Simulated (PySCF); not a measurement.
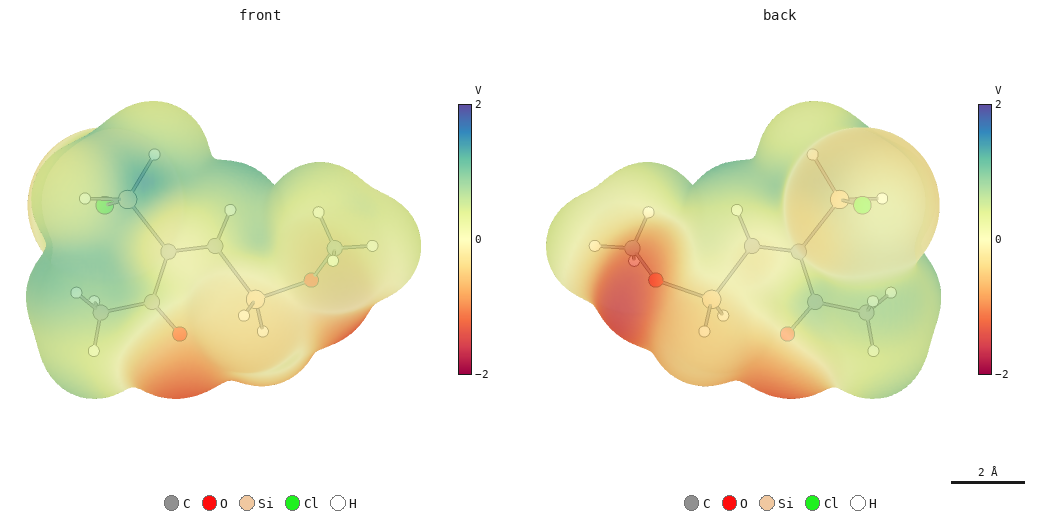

C$_{5}$H$_{11}$ClO$_{2}$Si$_{2}$. The molecular electrostatic potential painted on the density surface at 0.001 e/bohr³, seen from the front and from behind; the colour scale runs from red (negative) to blue (positive).

Geometry: GFN2-xTB.

Computed with PBE0/pcSseg-1, SCF density, gas phase, non-relativistic (PySCF).

```yaml
atoms:
  - { symbol: C, position_ang: [3.9320, 0.1352, 0.2606] }
  - { symbol: O, position_ang: [3.0163, -0.5218, -0.5526] }
  - { symbol: Si, position_ang: [1.4936, -1.0388, -0.2303] }
  - { symbol: C, position_ang: [0.4208, 0.4997, 0.0574] }
  - { symbol: C, position_ang: [-0.9199, 0.4202, 0.1076] }
  - { symbol: Si, position_ang: [-2.0204, 1.9328, 0.3546] }
  - { symbol: Cl, position_ang: [-3.1558, 2.2325, -1.2923] }
  - { symbol: C, position_ang: [-1.4457, -0.9417, -0.0499] }
  - { symbol: C, position_ang: [-2.9325, -1.1357, -0.0668] }
  - { symbol: O, position_ang: [-0.6821, -1.8863, -0.1646] }
  - { symbol: H, position_ang: [4.1396, -0.4476, 1.1624] }
  - { symbol: H, position_ang: [4.8588, 0.2656, -0.3007] }
  - { symbol: H, position_ang: [3.5589, 1.1182, 0.5636] }
  - { symbol: H, position_ang: [1.3218, -1.6379, -1.5412] }
  - { symbol: H, position_ang: [1.5198, -1.7950, 1.0244] }
  - { symbol: H, position_ang: [0.8915, 1.4679, 0.1634] }
  - { symbol: H, position_ang: [-1.1838, 3.1161, 0.5365] }
  - { symbol: H, position_ang: [-2.9216, 1.7610, 1.4953] }
  - { symbol: H, position_ang: [-3.1682, -2.1923, -0.1667] }
  - { symbol: H, position_ang: [-3.3697, -0.7483, 0.8511] }
  - { symbol: H, position_ang: [-3.3621, -0.5871, -0.9028] }
```

### Describe the electrostatic potential map.

The most negative region (about −1.5 V) lies over O2, the most positive (about +1.2 V) over Si6. O2 is a likely acceptor of a hydrogen bond.

Timing: the PBE0/pcSseg-1 NMR shielding run behind this (21 atoms in its input) took 2 min of wall time on one thread of Arm Neoverse N1, with a peak memory of 1.2 GiB. The host was shared with other jobs, which can slow a run.
